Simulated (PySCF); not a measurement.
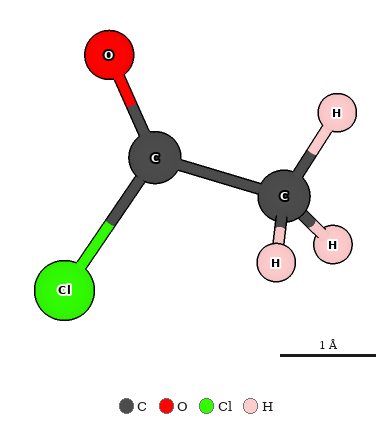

**Figure 1.** The structure as given in the input (ball-and-stick view, seen at a tilt).

# Single-point calculation, with input and output: C2H3ClO

- system: C2H3ClO
- method: B3LYP/cc-pVDZ, RKS (PySCF 2.14.0)

The geometry comes from this level: GFN2-xTB.

Input file (run.py)
```python
from pyscf import gto, dft

mol = gto.M(
    atom=[
    ('C', (0.139990, 0.665100, 0.105970)),
    ('C', (0.019340, -0.813610, 0.022090)),
    ('O', (0.681950, -1.643530, 0.542210)),
    ('Cl', (-1.330550, -1.297400, -1.028170)),
    ('H', (0.961280, 0.926750, 0.768770)),
    ('H', (-0.790450, 1.089680, 0.476020)),
    ('H', (0.318450, 1.073010, -0.886890)),
],
    verbose=3,
    basis='cc-pvdz',
    max_memory=1860,
    charge=0,
)

calc0 = dft.RKS(mol)
calc0.xc = 'b3lyp'
calc0.grids.level = 5
calc0.conv_tol = 1e-10
calc0.kernel()
if not calc0.converged:
    calc0 = calc0.newton().run(calc0.mo_coeff, calc0.mo_occ)

e_final = calc0.e_tot
print(f'total energy: {e_final:.8f} hartree')
```

Machine: 1 thread of Arm Neoverse V2, 24 GiB of memory available, shared host.

Launched with:
```bash
OMP_NUM_THREADS=1 python run.py
```

What the program printed
```
converged SCF energy = -613.47572047964
total energy: -613.47572048 hartree
```

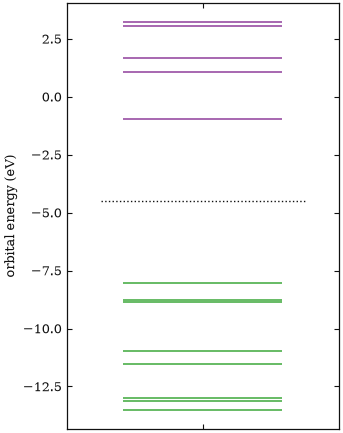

**Figure 2.** Orbital energies near the frontier; the dotted line parts filled from empty levels, and levels within 0.02 eV of each other stand side by side. Highest filled −8.03 eV, lowest empty −0.98 eV, 7.05 eV apart.

Summary

```tsv
quantity	value
outcome	converged
total energy	−613.475720 hartree
basis functions	75
HOMO	−8.03 eV
LUMO	−0.98 eV
dipole moment	2.67 D
wall time	14 s
peak memory	0.38 GiB
```
